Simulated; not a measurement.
# Relaxing random alloy of the zinc-blende GaP-GaAs line, x = 0.25 (64 atoms)

How does random alloy of the zinc-blende GaP-GaAs line, x = 0.25 (64 atoms) relax, and what do bonds, charges and levels look like afterwards?

Main program and level: unnamed code; Kohn-Sham DFT, PBE, PAW (set soft_2), plane waves.

## 1. Starting point

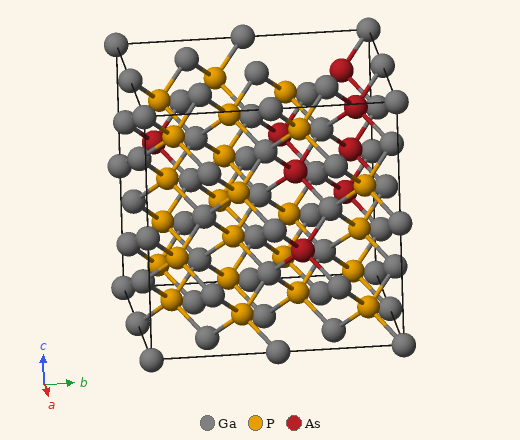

The cell as given, slightly off an axis (gallium grey, phosphorus orange, arsenic red). Bonds to atoms that aren't drawn are left out. Some periodic images of atoms are drawn too.

The cell holds 64 atoms: 32 Ga, 24 P and 8 As. Cell: a = 11.140 Å, b = 11.140 Å, c = 11.140 Å, α = 90.0°, β = 90.0°, γ = 90.0°. It derives from GaP (zinc-blende GaP-GaAs) and GaAs, repeated 2×2×2. Zinc-blende GaP-GaAs: 64 atoms, 8 of 32 P sites given to As at random, cell and internal coordinates interpolated linearly between the end members (Vegard's rule); not relaxed, displaced by a Gaussian of 0.02 Å. Lattice constants are starting values near those of PBE.

What the set-up can't give: The host structure and its lattice constant were typed by rule, without a check against the phase diagram. Only the Γ point is sampled in the main run, in a cell whose shortest periodic width is 11 Å.

## 2. Single point at the start

The forces at the start show how far the geometry lies from a minimum of this functional.

input.yaml reads:

```yaml
crystal:
  lattice:
    - [11.14, 0.0, 0.0]
    - [0.0, 11.14, 0.0]
    - [0.0, 0.0, 11.14]
  atoms:
    - { symbol: Ga, position: [0.00292, 0.9989, 0.99905] }
    - { symbol: P, position: [0.12307, 0.12655, 0.12087] }
    - { symbol: Ga, position: [0.00313, 0.24863, 0.25057] }
    - { symbol: P, position: [0.12455, 0.37762, 0.3713] }
    - { symbol: Ga, position: [0.24942, 0.99931, 0.25204] }
    - { symbol: P, position: [0.37303, 0.12469, 0.37342] }
    - { symbol: Ga, position: [0.25008, 0.25105, 0.99802] }
    - { symbol: P, position: [0.37706, 0.37662, 0.1259] }
    - { symbol: Ga, position: [0.00162, 0.99877, 0.49978] }
    - { symbol: As, position: [0.12332, 0.12452, 0.62595] }
    - { symbol: Ga, position: [0.99876, 0.24929, 0.74877] }
    - { symbol: P, position: [0.12348, 0.37379, 0.87498] }
    - { symbol: Ga, position: [0.24799, 0.00042, 0.75298] }
    - { symbol: P, position: [0.37633, 0.12466, 0.87341] }
    - { symbol: Ga, position: [0.24866, 0.25304, 0.50009] }
    - { symbol: P, position: [0.37386, 0.37534, 0.62877] }
    - { symbol: Ga, position: [0.00022, 0.50111, 0.00054] }
    - { symbol: P, position: [0.12437, 0.62295, 0.12437] }
    - { symbol: Ga, position: [0.99962, 0.75105, 0.25151] }
    - { symbol: As, position: [0.12667, 0.87551, 0.37659] }
    - { symbol: Ga, position: [0.24865, 0.50225, 0.25092] }
    - { symbol: P, position: [0.37446, 0.62588, 0.37486] }
    - { symbol: Ga, position: [0.25203, 0.75273, 0.00392] }
    - { symbol: P, position: [0.37249, 0.87241, 0.12409] }
    - { symbol: Ga, position: [0.00029, 0.50157, 0.50057] }
    - { symbol: As, position: [0.12137, 0.62445, 0.62649] }
    - { symbol: Ga, position: [0.00041, 0.75137, 0.7496] }
    - { symbol: As, position: [0.12464, 0.87533, 0.87574] }
    - { symbol: Ga, position: [0.25036, 0.50021, 0.7488] }
    - { symbol: P, position: [0.37568, 0.62522, 0.87703] }
    - { symbol: Ga, position: [0.25215, 0.75033, 0.49933] }
    - { symbol: As, position: [0.37385, 0.87576, 0.62514] }
    - { symbol: Ga, position: [0.49938, 8.0e-05, 0.99889] }
    - { symbol: P, position: [0.62625, 0.1242, 0.1272] }
    - { symbol: Ga, position: [0.50072, 0.25107, 0.24803] }
    - { symbol: P, position: [0.6253, 0.37633, 0.37329] }
    - { symbol: Ga, position: [0.74952, 6.0e-05, 0.24753] }
    - { symbol: P, position: [0.87557, 0.12652, 0.37346] }
    - { symbol: Ga, position: [0.75063, 0.24764, 0.99993] }
    - { symbol: P, position: [0.8721, 0.37701, 0.12573] }
    - { symbol: Ga, position: [0.49996, 0.99861, 0.50229] }
    - { symbol: P, position: [0.62853, 0.12166, 0.62722] }
    - { symbol: Ga, position: [0.50292, 0.25061, 0.74785] }
    - { symbol: P, position: [0.62655, 0.37468, 0.87392] }
    - { symbol: Ga, position: [0.74779, 0.00099, 0.75142] }
    - { symbol: P, position: [0.87388, 0.12593, 0.87295] }
    - { symbol: Ga, position: [0.75144, 0.25008, 0.49967] }
    - { symbol: P, position: [0.87482, 0.37656, 0.62635] }
    - { symbol: Ga, position: [0.50095, 0.50025, 0.00014] }
    - { symbol: P, position: [0.62611, 0.62542, 0.12623] }
    - { symbol: Ga, position: [0.49944, 0.74563, 0.25187] }
    - { symbol: P, position: [0.62893, 0.87579, 0.37482] }
    - { symbol: Ga, position: [0.74976, 0.49979, 0.25003] }
    - { symbol: As, position: [0.87299, 0.62407, 0.37321] }
    - { symbol: Ga, position: [0.75045, 0.74947, 0.00089] }
    - { symbol: P, position: [0.87469, 0.87677, 0.12538] }
    - { symbol: Ga, position: [0.50393, 0.4966, 0.49884] }
    - { symbol: As, position: [0.62662, 0.62954, 0.62455] }
    - { symbol: Ga, position: [0.50008, 0.74959, 0.75239] }
    - { symbol: As, position: [0.62448, 0.87622, 0.87443] }
    - { symbol: Ga, position: [0.74772, 0.50056, 0.7509] }
    - { symbol: P, position: [0.87732, 0.6248, 0.87389] }
    - { symbol: Ga, position: [0.75101, 0.75043, 0.5005] }
    - { symbol: P, position: [0.87487, 0.87708, 0.62566] }
kpoints:
  mp_grid: { grid: [1, 1, 1] }
hamiltonian:
  xc: pbe
scf:
  occupations: { method: fermi_dirac, width: 0.025 }
output:
  forces: true
```

Started as:

```sh
$ dft run input.yaml --threads 4 --pin off --max-ram 8192MiB --backend cpu --events-out ev --progress --plain --runs-dir out
```

Numbers of over 12 decimals in the logs are rounded to 6 here.

The program printed:

```text
Engine: dft, aarch64-unknown-linux-gnu
Pseudopotentials: kind: paw
Pseudopotential: Ga, paw, valence charge 13, recommended cutoff 420 eV (normal), Ga.paw
Pseudopotential: P, paw, valence charge 5, recommended cutoff 420 eV (normal), P.paw
Pseudopotential: As, paw, valence charge 15, recommended cutoff 420 eV (normal), As.paw
[... 5 lines on functional and potentials left out ...]
Crystal: 64 atoms, lattice volume = 1382.470 Å³
Basis set: ecut = 420 eV, 27081 PW (Γ), exchange–correlation on 150×150×150 points (8 copies of the dense FFT grid, shifted against one another)
Bands: 392, of which v1, the nominal top of the filled ones, is band 328 counted from 1 (327 counted from 0)
Symmetry: 1 space group operations
Space group: P1 (ITA 1), of the structure as read, at distance tolerance 1.1e-4 Å
k-points: 1
[... 7 lines on functional and potentials left out ...]
Initial density: superposition of atomic densities (neutral atoms: chi_scale 0, normalization atom), corrected by the library's trained network
Initial wavefunctions: pseudopotential atomic-orbital guess
Functional: x = pbe(κ = 0.804, μ = 0.219515), c = pbe(β = 0.066725)
SCF iter   1: F=—  HF=-178061.889673 eV  |F-HF|=—  |Δ(HF+E_count)|=         —  Δρ=1.72e-3  dr2=2.99e-2  ethr=1.77e-3  ⟨swp⟩=7.0  Hψ=1473  notcnv=0  defer=20
preconditioner: auto → Resta (q_TF=auto, 2.410 Å⁻¹)  ε∞=4.0  [insulator: Δε(μ)=1.152 eV  Ē_g=13.813 eV  σ=0.025 eV  W_gap=1.00  n_scr=340 (ndim 8)  ℏωp=24.0 eV  f_vac=0.033  D(μ)=0.00/eV (n_scr^D=0)  ε∞_Penn≈4.0]
SCF iter   2: F=—  HF=-178061.830700 eV  |F-HF|=—  |Δ(HF+E_count)|=   5.90e-2  Δρ=6.92e-4  dr2=7.96e-3  ethr=4.55e-6  ⟨swp⟩=3.0  Hψ=851  notcnv=0  defer=49
SCF iter   3: F=—  HF=-178061.830966 eV  |F-HF|=—  |Δ(HF+E_count)|=   2.66e-4  Δρ=4.56e-4  dr2=1.50e-3  ethr=1.21e-6  ⟨swp⟩=2.0  Hψ=667  notcnv=0  defer=37
automatic band count: iteration 3 solves 380 bands in place of 392: the levels show a gap, and the empty bands left out lie too high to hold charge; the band table lists the bands solved (type scf.n_extra_bands for more)
SCF iter   4: F=—  HF=-178061.829928 eV  |F-HF|=—  |Δ(HF+E_count)|=   1.04e-3  Δρ=1.43e-4  dr2=2.19e-4  ethr=2.28e-7  ⟨swp⟩=2.0  Hψ=627  notcnv=0  defer=37
SCF iter   5: F=—  HF=-178061.829964 eV  |F-HF|=—  |Δ(HF+E_count)|=   3.60e-5  Δρ=3.67e-5  dr2=2.01e-5  ethr=3.34e-8  ⟨swp⟩=2.0  Hψ=667  notcnv=0  defer=37
SCF iter   6: F=—  HF=-178061.829207 eV  |F-HF|=—  |Δ(HF+E_count)|=   7.56e-4  Δρ=2.12e-5  dr2=4.94e-6  ethr=3.06e-9  ⟨swp⟩=3.0  Hψ=670  notcnv=0  defer=37
SCF iter   7: F=—  HF=-178061.829208 eV  |F-HF|=—  |Δ(HF+E_count)|=   3.56e-7  Δρ=8.79e-6  dr2=7.69e-7  ethr=7.53e-10  ⟨swp⟩=2.0  Hψ=667  notcnv=0  defer=37
SCF iter   8: F=—  HF=-178061.829208 eV  |F-HF|=—  |Δ(HF+E_count)|=   8.14e-7  Δρ=1.62e-6  dr2=1.04e-7  ethr=1.17e-10  ⟨swp⟩=2.0  Hψ=667  notcnv=0  defer=37
SCF iter   9: F=-178061.829208 eV  HF=-178061.829208 eV  |F-HF|=5.41e-9  |Δ(HF+E_count)|=   1.80e-8  Δρ=7.32e-7  dr2=7.38e-9  ethr=1.52e-11  ⟨swp⟩=4.0  Hψ=1352  notcnv=0
SCF 1 converged in 9 iterations: F = -178061.829208 eV  dr2 = 7.38e-9
  greatest PAW one-centre occupation: 0.999 electrons in one spin orbital (limit 2), on the As atom at site 27 (counted from 0), in its partial waves of l = 2
SCF converged after 9 iterations
Free energy (F): -178061.829208 eV
Harris-Foulkes:  -178061.829208 eV  (|F-HF|=5.41e-9)
Internal energy: -178061.829208 eV  (E = F + TS)
E sigma→0 (E₀):  -178061.829208 eV
Fermi energy:    7.575326 eV
--- Per-component energies (eV) ---
  E_band       = -4172.667735
  E_kinetic    = 6206.484392
  E_local      = -90549.037604  (includes V_loc(G=0)·N_el)
  E_nonlocal   = 9055.786033
  E_hartree    = 43291.049991
  E_xc         = -4307.647363
  E_vxc        = -3932.578788  (∫ρ·V_xc dr)
  E_paw        = -92019.056667  (= ΣΔE_a)
  E_vpaw       = -11535.425418  (= ΣTr[D̂ρ^β])
  E_aug_tail   = -0.003404  (compensation charges beyond the density's cutoff)
  E_ewald      = -49739.404586
  E_smearing   = -0.000000  (= −TS)
  E_closure    = 0.000000  (closes the sum)
  Σ components = -178061.829208   (vs F -178061.829208, Δ=0.00e0)
--- Forces (eV/Å), atoms counted from 1 ---
  atom   1  Ga    -0.91499705     0.61790911     0.38853375
  atom   2  P      0.39798941    -0.16127807     0.39034417
  atom   3  Ga    -0.38759191     0.23112487    -0.28412740
  atom   4  P      0.06745140    -0.13570135     0.46441330
  atom   5  Ga     0.30170620     0.53370098    -0.84045659
  atom   6  P      0.34181584     0.22260967     0.23850075
  atom   7  Ga     0.15735034     0.02425049     0.07538128
  atom   8  P     -0.28685084    -0.04446366    -0.13395938
  atom   9  Ga    -1.02965704     0.21961651     0.02870338
  atom  10  As     0.23793024     0.16616640    -0.15638210
  atom  11  Ga    -0.41582231     0.51082406     0.45464647
  atom  12  P      0.10484122     0.17802366    -0.07421796
  atom  13  Ga     0.55562090     0.42824284     0.07301636
  atom  14  P     -0.02015473     0.21091084     0.11336553
[...]
atom  63  Ga     0.23565380     0.92674014    -0.14940885
  atom  64  P     -0.02070117    -0.08453270    -0.01268096
  max |Σ_I F_I| component: 2.14e-6 eV/Å
```

It took 15 s on 4 threads of Arm Neoverse V1, shared host; peak memory 1.8 GiB.

The column dr2 measures how far the density is from self-consistency, as an energy; F and HF (Harris–Foulkes) agree once it is small.

Numbers from this run:

* free energy: -178061.8292 eV
* free energy per atom: -2782.2161 eV/atom
* SCF cycles: 9
* r.m.s. force component: 0.3405 eV/Å
* longest force: 1.17 eV/Å
* Fermi energy: 7.575 eV

The r.m.s. force component of 0.34 eV/Å sets the starting point.

Length of the force by element:

```tsv
element	coordination	atoms	mean length of the force (eV/Å)	spread	least	most
As	all	8	0.445	0.138	0.330	0.72
Ga	all	32	0.636	0.306	0.0804	1.17
P	all	24	0.394	0.190	0.0879	0.861
```

## 3. Cell and atoms relaxed

Cell and atoms are freed together, to release stress as well as forces.

Edit input.yaml of step 2 so:

```diff
@@ -15 +15,5 @@
   forces: true
+relax:
+  f_tol: 0.04
+  max_steps: 150
+  cell: {}
```

The program printed:

```text
[...]
Crystal: 64 atoms, lattice volume = 1382.470 Å³
Basis set: ecut = 420 eV, 27081 PW (Γ), exchange–correlation on 150×150×150 points (8 copies of the dense FFT grid, shifted against one another)
Bands: 394, of which v1, the nominal top of the filled ones, is band 328 counted from 1 (327 counted from 0)
Symmetry: 1 space group operations
[...]
k-points: 1
[...]
SCF iter   1: F=—  HF=-178061.889343 eV  |F-HF|=—  |Δ(HF+E_count)|=         —  Δρ=1.72e-3  dr2=3.00e-2  ethr=1.77e-3  ⟨swp⟩=7.0  Hψ=1587  notcnv=0
[...]
SCF iter   9: F=-178061.829208 eV  HF=-178061.829208 eV  |F-HF|=6.02e-9  |Δ(HF+E_count)|=   1.65e-8  Δρ=7.23e-7  dr2=7.24e-9  ethr=1.52e-11  ⟨swp⟩=4.0  Hψ=1366  notcnv=0
SCF 1 converged in 9 iterations: F = -178061.829208 eV  dr2 = 7.24e-9
[...]
relax step   1: F+E_penalty+E_count = -178061.82920845 eV  Δ(F+E_penalty+E_count) = +0.000e0 eV  max|allowed force component| = 1.030e0 eV/Å  Δτ_max = 0.0000 Å  P = +0.275 GPa  Ω = 1382.470 Å³  (9 SCF iters, dr2 threshold 1.00e-7 eV, accepted)
[...]
relax step   2: F+E_penalty+E_count = -178062.69599170 eV  Δ(F+E_penalty+E_count) = -8.668e-1 eV  max|allowed force component| = 2.677e-1 eV/Å  Δτ_max = 0.1027 Å  P = -0.030 GPa  Ω = 1384.347 Å³  energy of the carried Pulay correction = -4.092e-4 eV  (7 SCF iters, dr2 threshold 6.40e-6 eV, accepted)
[...]
relax step   3: F+E_penalty+E_count = -178062.74866621 eV  Δ(F+E_penalty+E_count) = -5.267e-2 eV  max|allowed force component| = 3.556e-2 eV/Å  Δτ_max = 0.0403 Å  P = +0.030 GPa  Ω = 1383.095 Å³  energy of the carried Pulay correction = -1.364e-4 eV  (5 SCF iters, dr2 threshold 4.48e-6 eV, accepted)
[...]
relax step   4: F+E_penalty+E_count = -178062.75017172 eV  Δ(F+E_penalty+E_count) = -1.506e-3 eV  max|allowed force component| = 2.659e-3 eV/Å  Δτ_max = 0.0056 Å  P = +0.003 GPa  Ω = 1383.589 Å³  energy of the carried Pulay correction = -2.440e-4 eV  (7 SCF iters, dr2 threshold 1.99e-8 eV, accepted)
[...]
relax step   5: F+E_penalty+E_count = -178062.75017172 eV  Δ(F+E_penalty+E_count) = -3.027e-9 eV  max|allowed force component| = 2.660e-3 eV/Å  Δτ_max = 0.0000 Å  P = +0.004 GPa  Ω = 1383.589 Å³  stress off target by 5.57e-3 GPa  SCF on the basis re-selected at this cell (its energy is not comparable with the rows above)  (4 SCF iters)
basis re-selected at this cell: Δ(F+E_penalty+E_count) = -3.027e-9 eV, ΔP = +0.001 GPa vs the last step (what re-selecting the basis moved, of the pressure what is left beyond the Pulay correction that the steps carried, after the strain that the cell walked since its last selection, [...]
SCF converged after 4 iterations
Free energy (F): -178062.750172 eV
[...]
Internal energy: -178062.750172 eV  (E = F + TS)
E sigma→0 (E₀):  -178062.750172 eV
Fermi energy:    7.562060 eV
[...]
--- Forces (eV/Å), atoms counted from 1 ---
  atom   1  Ga    -0.00090740    -0.00062369    -0.00043328
  atom   2  P      0.00048386    -0.00052081     0.00107175
  atom   3  Ga    -0.00120646     0.00095796     0.00034509
  atom   4  P     -0.00090891     0.00173524    -0.00109977
  atom   5  Ga     0.00019425     0.00102652     0.00014619
  atom   6  P     -0.00106498    -0.00077495     0.00106847
  atom   7  Ga     0.00073839     0.00054188     0.00089845
  atom   8  P      0.00138894    -0.00231034     0.00012728
  atom   9  Ga     0.00039389    -0.00109332     0.00016394
  atom  10  As     0.00145209    -0.00256884     0.00060784
  atom  11  Ga     0.00016343    -0.00014615     0.00082397
  atom  12  P      0.00045517     0.00104004    -0.00018099
  atom  13  Ga    -0.00082004     0.00062331    -0.00011430
  atom  14  P     -0.00027655    -0.00008546    -0.00087787
[...]
atom  63  Ga    -0.00019335     0.00035635     0.00040948
  atom  64  P     -0.00025680     0.00107423    -0.00221915
  max |Σ_I F_I| component: 2.39e-6 eV/Å
--- Stress (GPa, compression-positive) ---
        0.003207       0.000878      -0.000969
        0.000878       0.004108      -0.000460
       -0.000969      -0.000460       0.004588
  P = ⅓ Tr σ = 0.0040 GPa (0.040 kbar)
--- Relaxed structure (4 steps of the walk, 4 accepted, 1 SCFs on fresh bases) ---
  F+E_penalty+E_count = -178062.75017172 eV   max|allowed force component| = 2.660e-3 eV/Å   (the final SCF, on the basis selected at the relaxed cell)
  cell:  # Å, volume = 1383.5891 Å³
    - [11.143376, -8.189164350305873e-5, -0.000140927]
    - [-8.189164350305873e-5, 11.143097, -0.0002072]
    - [-0.000140927, -0.0002072, 11.142546]
  atoms:
    - { symbol: Ga, position: [-0.00341102, 1.004482, 1.003721] }
    - { symbol: P, position: [0.125122, 0.127454, 0.125063] }
    - { symbol: Ga, position: [0.000132962, 0.250225, 0.249834] }
    - { symbol: P, position: [0.126116, 0.374039, 0.372831] }
[...]
- { symbol: P, position: [0.872851, 0.877521, 0.625196] }
```

Run time: 68 s. Hardware: 4 threads; peak memory 1.8 GiB; 4.4 min of CPU time.

The steps of the relaxation:

```tsv
step	energy less that of the first step (eV)	largest force component (eV/Å)	pressure (GPa)	volume (Å³)
1	0.0000	1.0297	0.28	1382.47
2	-0.8668	0.2677	-0.03	1384.35
3	-0.9195	0.0356	0.03	1383.10
4	-0.9210	0.0027	0.00	1383.59
5*	-0.9210	0.0027	0.00	1383.59
```

Relaxation steps marked * repeat the geometry before them on a plane-wave basis chosen anew for their cell, so energy and pressure can jump there.

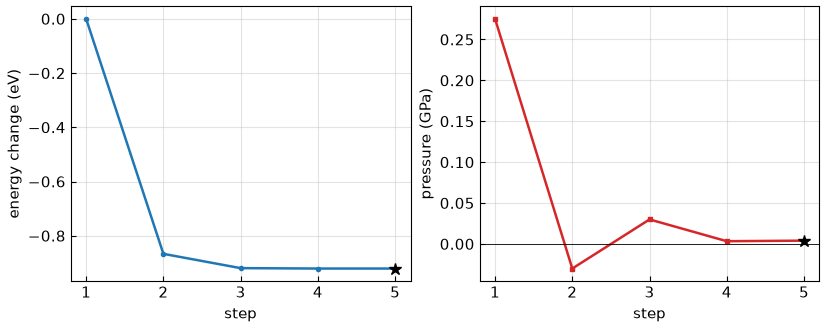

Energy and pressure along the relaxation. Stars mark steps on a basis chosen anew.

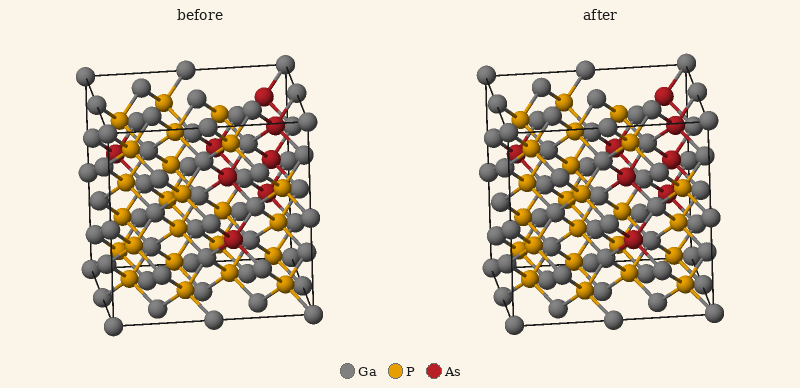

Before and after, at one scale. Bonds to atoms that aren't drawn are left out.

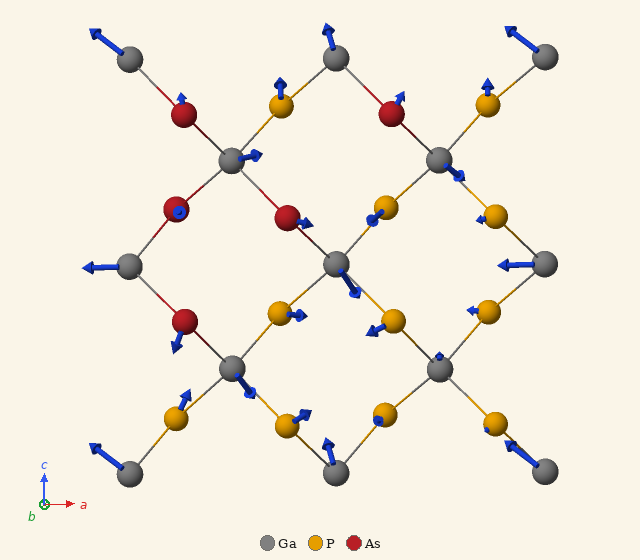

Displacements in the relaxation, exaggerated, measured against the changing cell; the longest in the cell stands for 0.11 Å. Drawn is a slice 5 Å thick, seen along the normal of the ac plane.

```tsv
cell as run	before	after	change
a (Å)	11.140	11.143	+0.0 %
b (Å)	11.140	11.143	+0.0 %
c (Å)	11.140	11.143	+0.0 %
volume (Å³/atom)	21.60	21.62	+0.1 %
```

The atoms that moved most (Å, as changes of fractional coordinates times the final cell):

```tsv
atom	dx	dy	dz	length
Ga41	0.047	0.069	-0.069	0.108
Ga1	-0.071	0.062	0.052	0.107
Ga19	0.010	-0.014	-0.101	0.102
Ga25	-0.005	-0.100	-0.010	0.101
Ga5	0.044	0.058	-0.059	0.094
Ga9	-0.082	0.027	-0.004	0.086
Ga29	0.032	-0.050	0.061	0.085
Ga11	-0.016	0.051	0.063	0.082
```

The relaxation changed the energy by -14.4 meV/atom, and atoms moved by 0.058 Å r.m.s., 0.11 Å at most.

(Part 1 of 3 ends here.)

[Logs are printed without paths, hosts, clocks, repeated set-up lines and the standing remarks that a program may print on its own settings, such as how far it seeks lower states.]

[Hosts, paths, dates, database ids (printed as entryN), source tags and the programs' standing remarks are cut or masked in the printed files.]
